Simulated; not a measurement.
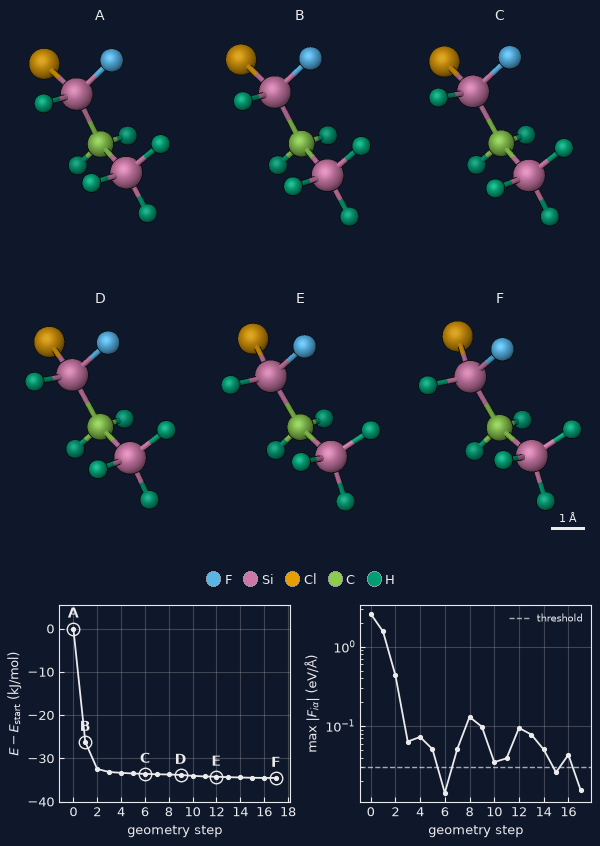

Frames of a relaxation of CH6ClFSi2 (coarse preliminary run), marked on the history of the run. Style: ball-and-stick. Shown from a free direction.

The start comes from a force field.

Theory: RKS PBE-D4/def2-SVP.

Input
```yaml
crystal:
  periodic: [false, false, false]
  atoms:
    - {symbol: F, position_ang: [-0.313500, 0.038400, 2.290100]}
    - {symbol: Si, position_ang: [0.725600, -0.360400, 1.190200]}
    - {symbol: Cl, position_ang: [1.625300, -2.058400, 1.845400]}
    - {symbol: C, position_ang: [-0.025200, -0.716300, -0.408300]}
    - {symbol: Si, position_ang: [-0.730600, 0.882700, -1.028400]}
    - {symbol: H, position_ang: [1.784000, 0.697800, 1.078300]}
    - {symbol: H, position_ang: [-0.887100, -1.444000, -0.270600]}
    - {symbol: H, position_ang: [0.641300, -1.142500, -1.131300]}
    - {symbol: H, position_ang: [-1.737600, 1.491700, -0.052700]}
    - {symbol: H, position_ang: [0.378500, 1.858400, -1.184300]}
    - {symbol: H, position_ang: [-1.395300, 0.695500, -2.307800]}
basis:
  gaussian: {orbitals: def2-SVP}
hamiltonian: {xc: pbe, dispersion: d4}
relax: {f_tol: 0.03, max_steps: 200}
```

Command:
```bash
dft run in.yaml --threads 4 --pin off --events-out ev --progress --plain --max-ram 10444MiB
```

What happens along the run?

The atom that moves furthest after the best rigid fit is H6 (0.63 Å). By element the largest moves are H 0.63 Å, F 0.57 Å, Cl 0.54 Å, Si 0.20 Å, C 0.08 Å. Near-neighbour distances that change, for instance: F1–Si2 1.565 → 1.639 Å, Si2–C4 1.802 → 1.863 Å, Si5–H11 1.454 → 1.504 Å, C4–Si5 1.854 → 1.903 Å. Among the angles between lasting bonds that change: Si2–C4–Si5 106.6° → 114.1°, Si2–C4–H8 114.7° → 108.0°, F1–Si2–C4 113.4° → 108.5°. Among other motions, groups turn about Si2–C4 by about 25°. After 17 geometry steps the energy has fallen by 34.5 kJ/mol. Largest force component: 2.6 eV/Å at the start, 0.015 eV/Å at the end. The forces were under the threshold at step 6 (counted from 0), but the run went on from there. The run took 25 s on 4 threads of Arm Neoverse V1, with other jobs on the host. From step 0 to 1: Cl3 moves most (0.18 Å), energy −26.2 kJ/mol. From step 1 to 6: H6 moves most (0.18 Å), energy −7.38 kJ/mol. From step 6 to 9: Cl3 moves most (0.17 Å), energy −0.25 kJ/mol. From step 9 to 12: H10 moves most (0.26 Å), energy −0.41 kJ/mol. From step 12 to 17: Cl3 moves most (0.16 Å), energy −0.27 kJ/mol.

| step | E − E(0), kJ/mol | largest force component, eV/Å |
| --- | --- | --- |
| 0 | 0.00 | 2.6148 |
| 1 | -26.20 | 1.5602 |
| 2 | -32.46 | 0.4386 |
| 3 | -33.14 | 0.0638 |
| 4 | -33.34 | 0.0727 |
| 5 | -33.49 | 0.0511 |
| 6 | -33.58 | 0.0143 |
| 7 | -33.67 | 0.0508 |
| 8 | -33.72 | 0.1303 |
| 9 | -33.83 | 0.0981 |
| 10 | -34.02 | 0.0351 |
| 11 | -34.19 | 0.0392 |
| 12 | -34.25 | 0.0946 |
| 13 | -34.34 | 0.0781 |
| 14 | -34.41 | 0.0506 |
| 15 | -34.48 | 0.0261 |
| 16 | -34.51 | 0.0434 |
| 17 | -34.52 | 0.0154 |
